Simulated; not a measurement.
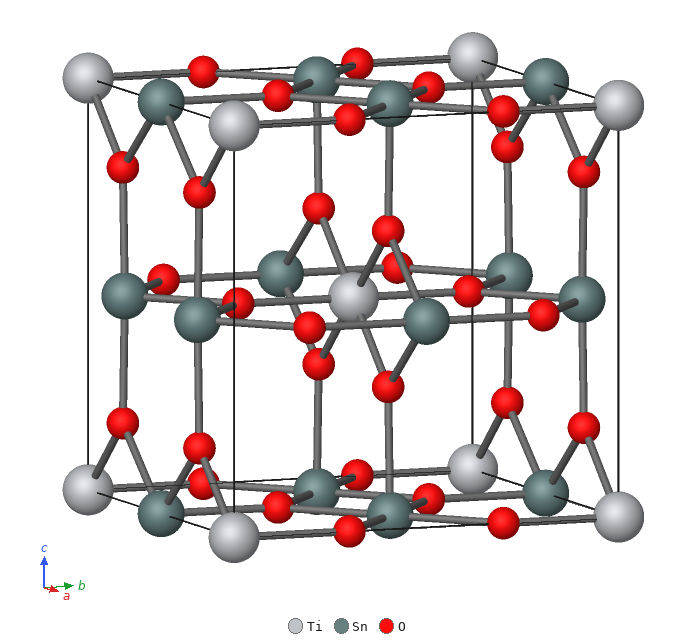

Crystal structure, ball-and-stick style, seen slightly off an axis. The wireframe shows the conventional unit cell.

TiSn3O8, space group Immm (No. 71), a = 6.355 Å, b = 6.757 Å, c = 6.767 Å, α = 90.00°, β = 90.00°, γ = 90.00°. Its origin is a structure type filled with these elements by a generator (whether the compound takes this form wasn't checked). Earlier steps of the study may have refined or changed the cell and positions. The program was used for an electronic-structure calculation on it.

This one geometry was computed with an electronic-structure code (DFT, plane waves, PAW) at three levels of theory: PBE, PBE+U (U_eff = 4.00 eV on Ti d) and r2SCAN.

Question: Which level gives the highest pressure at this volume, and what does that say about its equilibrium volume?

Answer: Highest: PBE+U (U_eff = 4.00 eV on Ti d) (0.6 GPa), which points to the largest equilibrium volume. Lowest, with the smallest volume: r2SCAN (-7.1 GPa). Levels within 0.5 GPa of each other can't be told apart.

Question: How does the band gap change with the level of theory?

Answer: PBE: a gap of 1.72 eV, direct; PBE+U (U_eff = 4.00 eV on Ti d): a gap of 1.78 eV, direct; r2SCAN: a gap of 2.31 eV, direct.

Question: Collect the results in a table.

Answer:
| level | cutoff (eV) | k-mesh of the run's cell | gap (eV) | pressure (GPa) |
| --- | --- | --- | --- | --- |
| PBE | 420 | 6×6×6 | 1.72 | 0.0 |
| PBE+U (U_eff = 4.00 eV on Ti d) | 420 | 6×6×6 | 1.78 | 0.6 |
| r2SCAN | 500 | 6×6×6 | 2.31 | -7.1 |

Gaps are taken on the k-mesh, the band path or extra points of each run.

Wall time of the runs with 12 atoms in the input: PBE single point, 39 s; PBE+U single point, 50 s; r2SCAN single point, 67 s. They ran on 4 threads of Arm Neoverse V2. Launch command: `dft run input.yaml --threads 4 --pin off --max-ram 8192MiB --backend cpu --events-out ev --progress --plain --runs-dir out`. Each time covers all that its run computed. The hosts were shared with other jobs. The program was a development build.
